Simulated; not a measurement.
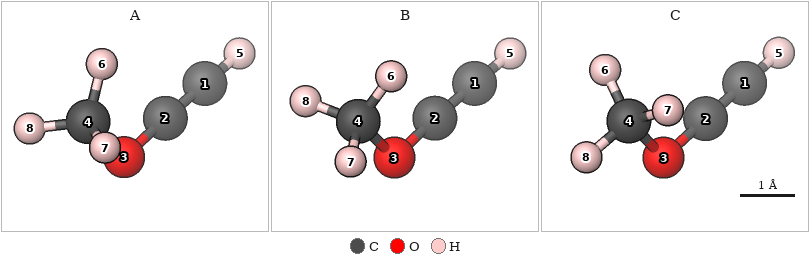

3 geometries from a converged minimum-energy path of C$_{3}$H$_{4}$O, shuffled. A ball-and-stick model, seen from a free direction.

Theory: RKS r2SCAN/def2-SVP. Settings: 7 movable images; climbing image; force threshold 0.03 eV/Å; iteration limit 60; starting path through a guess of the saddle point.

Q: Which frame is the transition state?

A: A. In order along the path, whose images run from 0 to 8: B (image 2, +2.77 kJ/mol), A (image 4, +5.75 kJ/mol), C (image 7, +0.73 kJ/mol). The motion is a rotation about the O3–C4 bond by about 120°. No bond forms or breaks between the ends. Among the angles between lasting bonds that change up to the highest image: O3–C4–H8 110.2° → 108.1°.

Cost: 3.3 min on 1 thread of Arm Neoverse V1, with other jobs on the host, peak memory 0.14 GiB.
